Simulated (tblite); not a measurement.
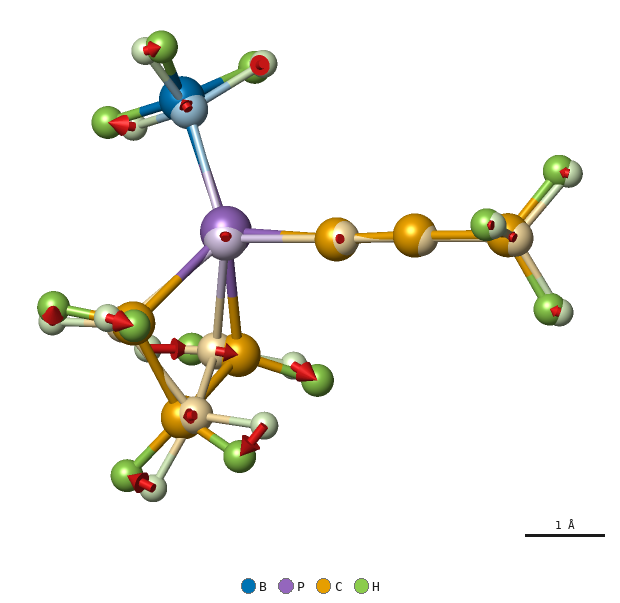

This is a relaxation of C6H12BP. The starting structure is drawn faded, the final one solid; red arrows show the displacements, at their true length. The two geometries are superimposed by the best rigid fit.

Style: ball-and-stick. Shown at a tilt.

All numbers below come from GFN2-xTB geometry optimisation, gas phase (tblite). 

> Atoms of which element are displaced furthest, and by how much?

Hydrogen: up to 0.60 Å, against 0.30 Å for carbon.

> What happened in the run?

The energy falls by 131.8 kJ/mol in 64 geometry steps. The atom that moves furthest after the best rigid fit is an H atom (0.60 Å). By element the largest moves are H 0.60 Å, C 0.30 Å, B 0.18 Å, P 0.12 Å. Some distances before and after: C–P 1.789 → 1.863 Å, B–P 1.860 → 1.924 Å, C–P 1.809 → 1.865 Å, C–H 1.126 → 1.090 Å. Bond angles that change, for instance: C–P–C 114.4° → 102.2°, C–C–C 85.4° → 97.1°, P–B–H 114.8° → 104.9°.

The GFN2-xTB geometry optimisation behind this (20 atoms in its input) needed 0.51 s of wall time on one thread of Arm Neoverse V1, with a peak memory of 0.18 GiB. The host was shared, so the time is rough.
